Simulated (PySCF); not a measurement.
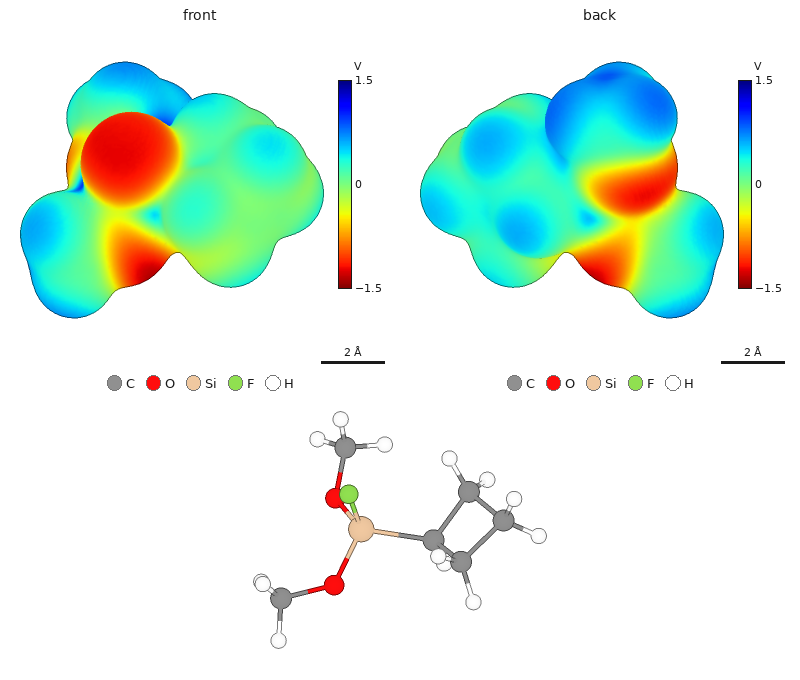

C₆H₁₃FO₂Si. The electrostatic potential painted on the density surface at 0.002 e/bohr³, seen from the front and from behind; the colour scale runs from red (negative) to blue (positive). The bare structure is drawn below in the same view.

Geometry: GFN2-xTB.

All numbers below come from PySCF 2.14.0, PBE0/pcSseg-1, SCF density, gas phase, non-relativistic.

```xyz
23

C    -2.6244   -2.2315   -0.3040
O    -1.3617   -1.6247   -0.4284
Si   -0.7909   -0.2897    0.2553
F    -0.6550   -0.4923    1.8638
O    -1.8687    0.9034    0.0540
C    -1.8281    2.2296    0.5170
C     0.9392   -0.0051   -0.4341
C     1.7858    1.1099    0.2184
C     2.9933    0.1646    0.2319
C     2.0559   -1.0097   -0.0768
H    -2.6672   -3.0468   -1.0259
H    -2.7568   -2.6250    0.7050
H    -3.4159   -1.5116   -0.5126
H    -2.7826    2.6931    0.2677
H    -1.0184    2.7794    0.0334
H    -1.6798    2.2579    1.5976
H     0.9064    0.1403   -1.5146
H     1.8953    2.0275   -0.3580
H     1.4485    1.3633    1.2219
H     3.5457    0.1064    1.1676
H     3.6916    0.3673   -0.5784
H     2.3627   -1.6808   -0.8755
H     1.8202   -1.5985    0.8059
```

Which sites attract a positive test charge, and which a negative one?

Answer. A positive charge is drawn to the negative regions and a negative charge to the positive ones. The most negative region (about −1.3 V) lies over O2, the most positive (about +0.9 V) over Si3 and C6. O2 is a likely acceptor of a hydrogen bond.

What dipole moment does the calculation give?

Answer. Its dipole moment is 1.32 D.

The PBE0/pcSseg-1 NMR shielding run behind this (23 atoms in its input) took 80 s (wall time) on one thread of Arm Neoverse V1, with a peak memory of 1.1 GiB. The host was shared with other jobs.
